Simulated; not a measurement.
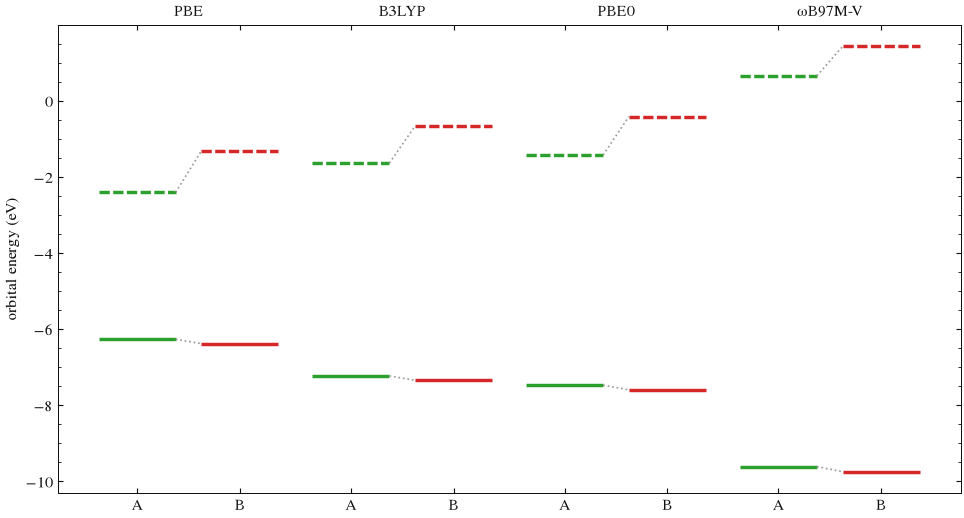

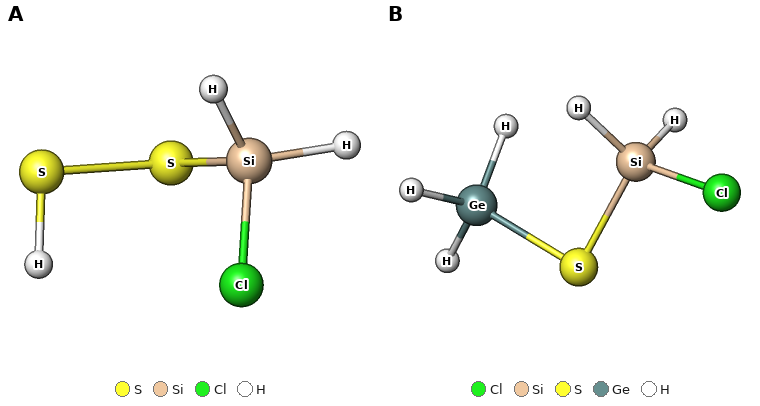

One change: A, SiH₃S₂Cl (SMILES SS[SiH2]Cl), becomes B, GeSiH₅SCl (SMILES Cl[SiH2][S][GeH3]). SH on S is replaced by GeH₃. HOMO (solid) and LUMO (dashed) computed in def2-TZVPP at PBE0-D4/def2-TZVP geometries, both minima by their frequencies, gas phase. Empty levels above zero depend strongly on the basis.

### What does the change do to HOMO and LUMO?

PBE: the HOMO falls by 0.11 eV, the LUMO rises by 1.08 eV, and the separation goes from 3.86 to 5.06 eV. B3LYP: the HOMO falls by 0.12 eV, the LUMO rises by 0.97 eV, and the separation goes from 5.59 to 6.68 eV. PBE0: the HOMO falls by 0.12 eV, the LUMO rises by 1.01 eV, and the separation goes from 6.05 to 7.18 eV. ωB97M-V: the HOMO falls by 0.14 eV, the LUMO rises by 0.77 eV, and the separation goes from 10.27 to 11.17 eV.

### Do the functionals agree on the effect?

They agree on the direction for both levels; the HOMO shift lies between −0.14 and −0.11 eV and the LUMO shift between 0.77 and 1.08 eV, while the separations themselves differ by up to 6.4 eV between functionals.

Caveats: one conformer of each flexible molecule.
